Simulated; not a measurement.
# AlH₄NO: what the fields show

Input

```
crystal:
  periodic: [false, false, false]
  atoms:
    - { symbol: Al, position_ang: [0.075371, -0.215961, 0.075751] }
    - { symbol: H, position_ang: [0.579637, -0.611667, 1.487534] }
    - { symbol: O, position_ang: [1.748818, -0.068594, -0.388337] }
    - { symbol: H, position_ang: [2.250372, -0.275981, 0.417693] }
    - { symbol: "N", position_ang: [-1.433843, 0.029823, -0.829608] }
    - { symbol: H, position_ang: [-2.359516, -0.176754, -0.457413] }
    - { symbol: H, position_ang: [-1.500438, 0.367234, -1.78812] }
basis:
  gaussian: { orbitals: "6-31G*" }
hamiltonian:
  xc: pbe
relax:
  f_tol: 0.03
  max_steps: 50
output:
  orbitals: {}
```

Run with:

```sh
dft run input.yaml --threads 1 --pin off --max-ram 2048MiB --backend cpu --events-out ev --progress --plain --runs-dir out
```

The fields are those of the run's last geometry, not of the input's.

All numbers below come from an electronic-structure code, RKS PBE/6-31G*.

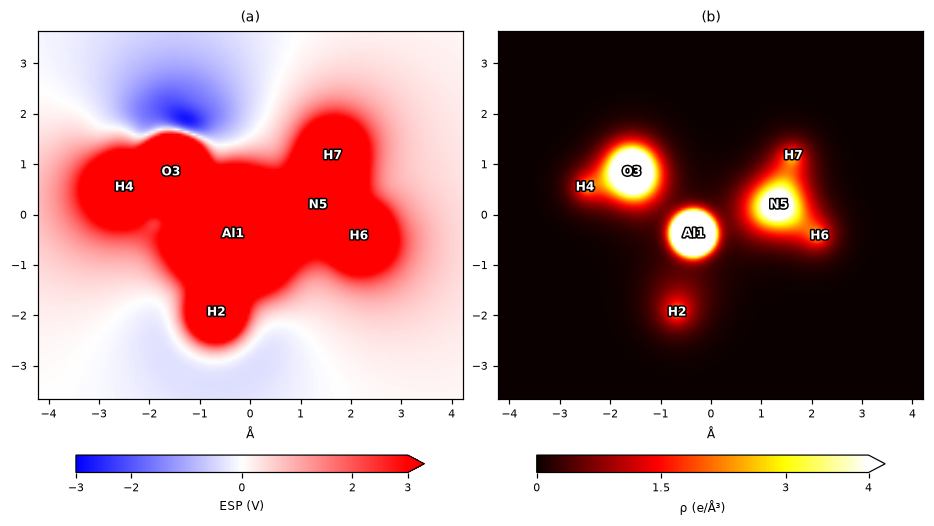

Figure 1. (a) molecular electrostatic potential; (b) electron density on the molecular plane.

Read the bonding off the picture.

Answer. Atoms in the plane: Al, H, O and N. Al–O (1.73 Å): ρ at the midpoint is about 0.81 e/Å³. Al–N (1.78 Å): the density is about 0.79 e/Å³ at the midpoint. O–H (0.97 Å): ρ is about 3.5 e/Å³ halfway. N–H (1.02 Å): ρ at the midpoint is about 2.7 e/Å³. Al–H (1.60 Å): the density is about 0.5 e/Å³ at the midpoint. In this plane, outside the dense part of the molecule, the potential is most negative (−2.7 V) near O3.

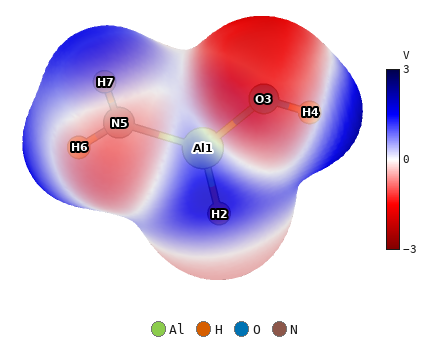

Figure 2. The electrostatic potential painted on the density surface at 0.002 e/bohr³, seen at a tilt; the colour scale runs from red (negative) to blue (positive).

Where is the surface potential most negative and most positive?

Answer. The most negative region (about −1.7 V, or −39 kcal/mol for a unit charge) lies over O3, the most positive (about +2.2 V, or +51 kcal/mol for a unit charge) over H4. O3 is a likely acceptor of a hydrogen bond.

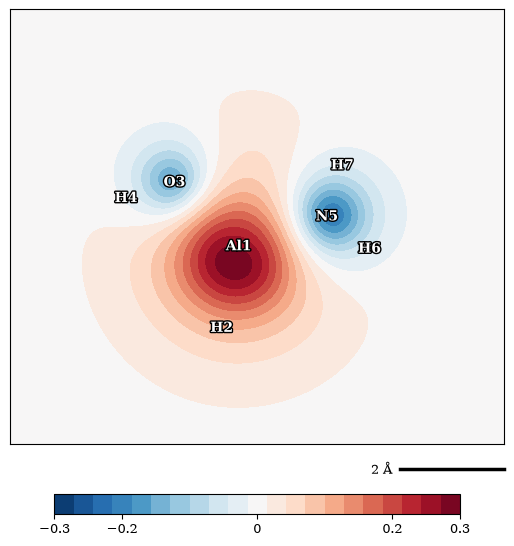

Figure 3. The LUMO on a plane 0.8 Å above the molecular plane (values in Å⁻³ᐟ²; the overall sign is arbitrary).

Where does this orbital lie, and at what energy?

Answer. By Hirshfeld shares it lies mainly on Al1 (about 70 %), N5 (about 10 %) and O3 (about 10 %); it changes sign across the molecular plane (π type). Its energy is −0.36 eV.

The PBE/6-31G* relaxation behind this (7 atoms in its input) took 15 s on one thread of Arm Neoverse V1, with a peak memory of 0.12 GiB. The host was shared, and the program was a development build.
